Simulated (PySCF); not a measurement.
**Frequency calculation of SiH$_{2}$F$_{2}$**

System: SiH$_{2}$F$_{2}$.
Method: RKS PBE0-D4/def2-TZVP, density fitting (PySCF 2.14.0).

The geometry comes from this level: PBE0-D4/def2-TZVP.

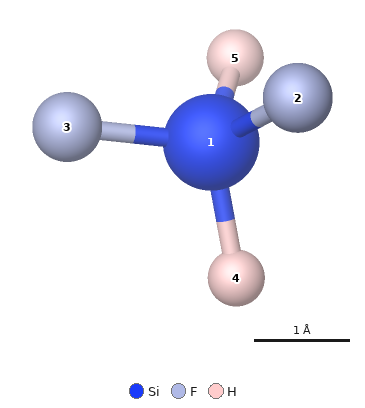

*The structure (ball-and-stick view, seen at a tilt; atoms are numbered from 1 in the order of the input).*

Bond lengths as drawn: F–Si 1.59 Å and H–Si 1.47 Å.

Input file:
```python
import json, numpy as np
from pyscf import gto, scf, dft, mp, cc
EV, BOHR = 27.211386245988, 0.529177210903
mol = gto.M(atom="""
Si -1.056830 -0.431369 0.648120
F -0.018485 -1.556061 0.233949
F -2.343336 -1.146142 1.238139
H -1.448085 0.312576 -0.563194
H -0.452742 0.395267 1.709281
""", basis="def2-tzvp", charge=0, spin=0, max_memory=8670, verbose=0)
def mean_field(mol, dm=None):
    mf = dft.RKS(mol, xc="pbe0").density_fit()
    mf.conv_tol = 1e-9; mf.grids.level = 4
    mf.kernel(dm0=dm)
    if not mf.converged: mf = mf.newton().run(mf.mo_coeff, mf.mo_occ)
    assert mf.converged
    return mf
def d4(mol):
    from pyscf.dispersion.dftd4 import DFTD4Dispersion
    real = gto.M(atom=[(mol.atom_pure_symbol(i), mol.atom_coord(i)) for i in range(5)], unit='B', charge=mol.charge, spin=None, basis='def2-svp', verbose=0)
    r = DFTD4Dispersion(real, xc="pbe0", atm=True).get_dispersion(grad=True); return r["energy"], r["gradient"]
def energy_and_gradient(mol, dm=None):
    mf = mean_field(mol, dm); e, g = d4(mol)
    return mf, (mf.e_tot + e) * EV, (mf.nuc_grad_method().kernel()[:5] + g) * EV / BOHR
out = {}
from pyscf.hessian import thermo
mf = mean_field(mol); n = mol.natm; h = mf.Hessian().kernel(); x0 = mol.atom_coords()
for i in range(n):
    for a in range(3):
        g = []
        for s in (1, -1):
            x = x0.copy(); x[i, a] += s * 0.005; g.append(d4(mol.set_geom_(x, unit='B', inplace=False))[1])
        h[i, :, a, :] += (g[0] - g[1]) / 0.01
for i in range(n): h[i, i] -= h[i].sum(0)  # translational sum rule: the analytic Hessian lacks the grid's response
w = thermo.harmonic_analysis(mol, h, imaginary_freq=False)['freq_wavenumber']; r = w[w > 0] * 1.239842e-4; T = [298.15, 498.15, 698.15, 898.15]
print("Vibrations: " + " ".join(f"{a:.2f}" for a in w) + f" cm⁻¹, zero-point energy {r.sum() / 2:.6f} eV")
A = [r.sum() / 2 + 8.617333e-5 * t * np.log(1 - np.exp(-r / 8.617333e-5 / t)).sum() for t in T]
out.update(energy=(mf.e_tot + d4(mol)[0]) * EV, converged=True, hessian=(h.transpose(0, 2, 1, 3).reshape(3 * n, -1) * EV / BOHR**2).round(5).tolist(), temperatures=T, free_energy=A)
out['s2'] = mf.spin_square()[0]; out['nelec'] = mol.nelec
print(f"Total energy {out['energy']:.6f} eV, <S^2> {out['s2']:.4f}")
json.dump(out, open("out.json", "w"), default=float)
```

Machine: 4 threads of Arm Neoverse V2, 23 GiB of memory available, shared host.

Launched with:
```bash
OMP_NUM_THREADS=4 python run.py
```

Log:
```
Vibrations: 316.38 709.17 729.50 871.19 900.45 980.05 983.57 2282.29 2292.79 cm⁻¹, zero-point energy 0.623975 eV
Total energy -13341.547883 eV, <S^2> 0.0000
```

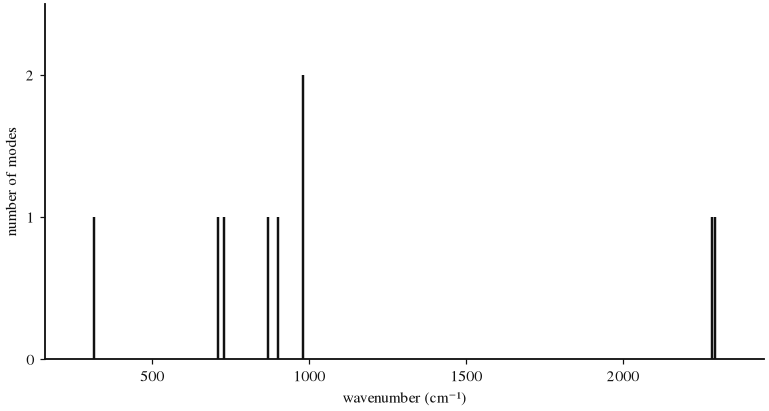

*Harmonic vibrational wavenumbers from the force constants; neighbouring modes closer than 9 cm⁻¹ are counted in one stick.*

9 modes from 316 to 2293 cm⁻¹, none imaginary.

Summary:

| quantity | value |
| --- | --- |
| outcome | converged |
| total energy | −13341.5479 eV |
| wall time | 45 s (CPU time 2.7 min) |
| peak memory | 1.5 GiB |
